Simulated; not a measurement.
Single-point calculation, with input and output: YRh

The run: single-point calculation of YRh (Pm-3m, 2 atoms in the cell). Method and program: DFT PBEsol, scalar-relativistic, plane waves, PAW, no spin polarisation.

It belongs to a series of runs on one base structure; here: volume 19.347 Å³/atom. Figures and captions count atoms from 1; the log counts them from 0 in places.

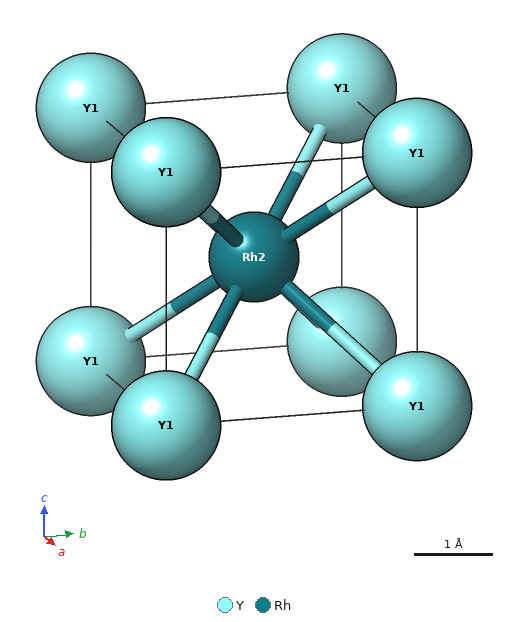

*The structure as given in the input (ball-and-stick view of the cell of the calculation, seen slightly off an axis; atoms are numbered from 1 in the order of the input). An atom can appear more than once, as a periodic image.*

Near neighbours in the periodic cell (some may lie outside the picture): Y has 8 Rh at 2.93 Å; Rh has 8 Y at 2.93 Å.

### The input
```yaml
crystal:
  lattice:
    - [3.382291739, 0.0, 0.0]
    - [0.0, 3.382291739, 0.0]
    - [0.0, 0.0, 3.382291739]
  atoms:
    - { symbol: "Y", position: [0.0, 0.0, 0.0] }
    - { symbol: Rh, position: [0.5, 0.5, 0.5] }
basis:
  ecutwfc: 420
  ecutrho_ratio: 4
kpoints:
  mp_grid: { grid: [10, 10, 10] }
hamiltonian:
  xc: pbesol
scf:
  occupations: { method: gaussian, width: 0.05 }
output:
  forces: true
  stress: true
  eigenvalues: true
```

Launched with:
```bash
dft run input.yaml --threads 4 --pin off --max-ram 8192MiB --backend cpu --events-out ev --progress --plain --runs-dir out
```

### What the program printed
```
Engine: dft, aarch64-unknown-linux-gnu
Pseudopotentials: kind: paw
Pseudopotential: Y, paw, valence charge 11, recommended cutoff 420 eV (normal), Y.paw
Pseudopotential: Rh, paw, valence charge 17, recommended cutoff 420 eV (normal), Rh.paw
Functional definition: PBEsol
  exchange = pbesol_x
  correlation = pbesol_c
Crystal: 2 atoms, lattice volume = 38.693 Å³
Basis set: ecut = 420 eV, 739 PW (Γ), exchange–correlation on 48×48×48 points (8 copies of the dense FFT grid, shifted against one another)
Bands: 18, of which v1, the nominal top of the filled ones, is band 14 counted from 1 (13 counted from 0)
Symmetry: 48 space group operations
Space group: Pm-3m (ITA 221), of the structure as read, at distance tolerance 3.4e-5 Å
k-points: 56 of 1000
Non-local potential: Y, projectors of the file, l = 0: 3, l = 1: 2, l = 2: 2, l = 3: 1
Non-local potential: Rh, projectors of the file, l = 0: 3, l = 1: 2, l = 2: 2, l = 3: 1
PAW form: soft (Blöchl's): semilocal exchange-correlation on the pseudo side does not see the compensation charge
PAW frozen core: Y, regenerated for the run's functional, and the local potential with it (the file was generated under x = pbe(κ = 0.804, μ = 0.2195149727645171), c = pbe(β = 0.06672455060314922))
PAW frozen core: Rh, regenerated for the run's functional, and the local potential with it (the file was generated under x = pbe(κ = 0.804, μ = 0.2195149727645171), c = pbe(β = 0.06672455060314922))
PAW one-centre angular grid: Y, 590 points (default); XC on 64 Gauss nodes
PAW one-centre angular grid: Rh, 590 points (default); XC on 64 Gauss nodes
Initial density: superposition of atomic densities (neutral atoms: chi_scale 0, normalization atom), corrected by the library's trained network
Initial wavefunctions: pseudopotential atomic-orbital guess
Functional: x = pbesol(κ = 0.804, μ = 0.12345679012345678), c = pbesol(β = 0.046)
SCF iter   1: F=—  HF=-10135.422438 eV  |F-HF|=—  |Δ(HF+E_count)|=         —  Δρ=1.17e-2  dr2=7.58e-2  ethr=1.77e-3  ⟨swp⟩=4.8  Hψ=4211  notcnv=0
preconditioner: auto → none  [metal: Δε(μ)=0.020 eV  Ē_g=11.503 eV  σ=0.050 eV  W_gap=0.23  n_scr=6 (ndim 8)  ℏωp=25.3 eV  f_vac=0.000  D(μ)=2.06/eV (n_scr^D=18)  sad-step TF]
SCF iter   2: F=—  HF=-10135.417385 eV  |F-HF|=—  |Δ(HF+E_count)|=   5.05e-3  Δρ=6.89e-3  dr2=3.04e-2  ethr=2.71e-4  ⟨swp⟩=1.2  Hψ=1465  notcnv=0
SCF iter   3: F=—  HF=-10135.413349 eV  |F-HF|=—  |Δ(HF+E_count)|=   4.04e-3  Δρ=9.68e-4  dr2=4.11e-4  ethr=1.08e-4  ⟨swp⟩=1.9  Hψ=1137  notcnv=0
SCF iter   4: F=—  HF=-10135.413313 eV  |F-HF|=—  |Δ(HF+E_count)|=   3.70e-5  Δρ=1.92e-4  dr2=7.92e-6  ethr=1.47e-6  ⟨swp⟩=2.1  Hψ=1309  notcnv=0
SCF iter   5: F=—  HF=-10135.413327 eV  |F-HF|=—  |Δ(HF+E_count)|=   1.45e-5  Δρ=2.54e-5  dr2=1.38e-7  ethr=2.83e-8  ⟨swp⟩=3.0  Hψ=1862  notcnv=0
SCF iter   6: F=-10135.413327 eV  HF=-10135.413327 eV  |F-HF|=2.04e-10  |Δ(HF+E_count)|=   2.22e-8  Δρ=2.58e-6  dr2=1.08e-9  ethr=3.57e-10  ⟨swp⟩=4.8  Hψ=3590  notcnv=0
SCF 1 converged in 6 iterations: F = -10135.413327 eV  dr2 = 1.08e-9
  greatest PAW one-centre occupation: 1.000 electrons in one spin orbital (limit 2), on the Rh atom at site 1 (counted from 0), in its partial waves of l = 0
```

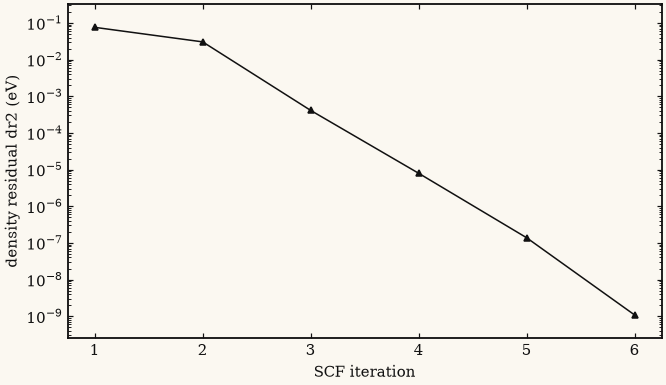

*Convergence of the self-consistent field: density residual dr2 against the SCF iteration.*

The residual falls at every step.

```
SCF converged after 6 iterations
Free energy (F): -10135.413327 eV
Harris-Foulkes:  -10135.413327 eV  (|F-HF|=2.04e-10)
Internal energy: -10135.410902 eV  (E = F + TS)
E sigma→0 (E₀):  -10135.412115 eV
Entropy (-TS):   -0.002425 eV (-1.212 meV/atom)
Fermi energy:    15.913046 eV
--- Per-component energies (eV) ---
  E_band       = -231.599224
  E_kinetic    = 883.049211
  E_local      = -2526.352105  (includes V_loc(G=0)·N_el)
  E_nonlocal   = 411.003652
  E_hartree    = 903.923999
  E_xc         = -393.829420
  E_vxc        = -478.114671  (∫ρ·V_xc dr)
  E_paw        = -6298.910821  (= ΣΔE_a)
  E_vpaw       = -329.034842  (= ΣTr[D̂ρ^β])
  E_aug_tail   = 0.000864  (compensation charges beyond the density's cutoff)
  E_ewald      = -3114.721255
  E_core_change = 0.424972  (= ΣΔE_core)
  E_smearing   = -0.002425  (= −TS)
  E_closure    = 0.000000  (closes the sum)
  Σ components = -10135.413327   (vs F -10135.413327, Δ=0.00e0)
--- Forces (eV/Å), atoms counted from 1 ---
  atom   1  Y     -0.00000000     0.00000000     0.00000000
  atom   2  Rh     0.00000000    -0.00000000     0.00000000
  max |Σ_I F_I| component: 5.15e-29 eV/Å
--- Stress (GPa, compression-positive) ---
       -0.001819       0.000000       0.000000
        0.000000      -0.001819       0.000000
        0.000000       0.000000      -0.001819
  P = ⅓ Tr σ = -0.0018 GPa (-0.018 kbar)
--- Band table (eV; the first three rows and the last of 56) ---
  k-point 0: bands = ["-62.0787", "-30.0118", "-30.0118", "-30.0118", "-26.0429", "-5.8804", "-5.8804", "-5.8804", "9.9370", "11.8683", "11.8683", "14.1879", "14.1879", "14.1879", "18.1615", "18.1615", "21.9832", "21.9832"]
  k-point 1: bands = ["-62.0785", "-30.0158", "-30.0115", "-30.0115", "-26.0369", "-5.9420", "-5.8774", "-5.8774", "10.1341", "11.9424", "12.0012", "14.1692", "14.1692", "14.2185", "17.9981", "18.2164", "21.1751", "21.1751"]
  k-point 2: bands = ["-62.0781", "-30.0263", "-30.0107", "-30.0107", "-26.0212", "-6.0994", "-5.8694", "-5.8694", "10.6915", "12.1532", "12.3545", "14.1254", "14.1254", "14.3010", "17.5598", "18.2425", "20.0215", "20.0215"]
  k-point 55: bands = ["-62.0740", "-30.0385", "-30.0385", "-30.0385", "-25.9005", "-6.3347", "-6.3347", "-6.3347", "13.4417", "13.4417", "13.4417", "14.8368", "14.8368", "14.8368", "15.2517", "15.2517", "20.9650", "22.9512"]
```

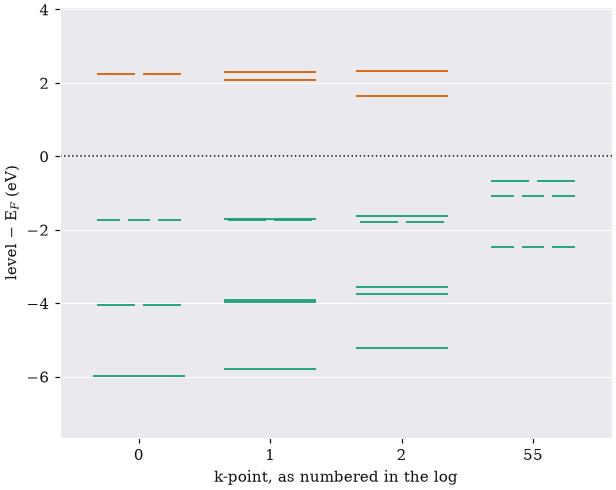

*Kohn–Sham levels near the Fermi level (dotted) at the few k-points that the log prints; levels within 0.02 eV of each other stand side by side.*

The system is metallic on the full mesh.

### Results in brief

| quantity | value |
| --- | --- |
| outcome | converged |
| space group (tolerance 0.01 Å) | Pm-3m (221) |
| electrons treated | 28 |
| free energy | −10135.4133 eV |
| Fermi energy | 15.913 eV |
| gap on the k-point mesh | none (metallic) |
| pressure | 0.00 GPa |
| largest force (length of the vector) | under 0.001 eV/Å |
| hardware | 4 threads of Arm Neoverse V1, 24 GiB of memory available, shared host |
| wall time | 0.73 s (CPU time 2.2 s) |
| peak memory | 0.33 GiB |
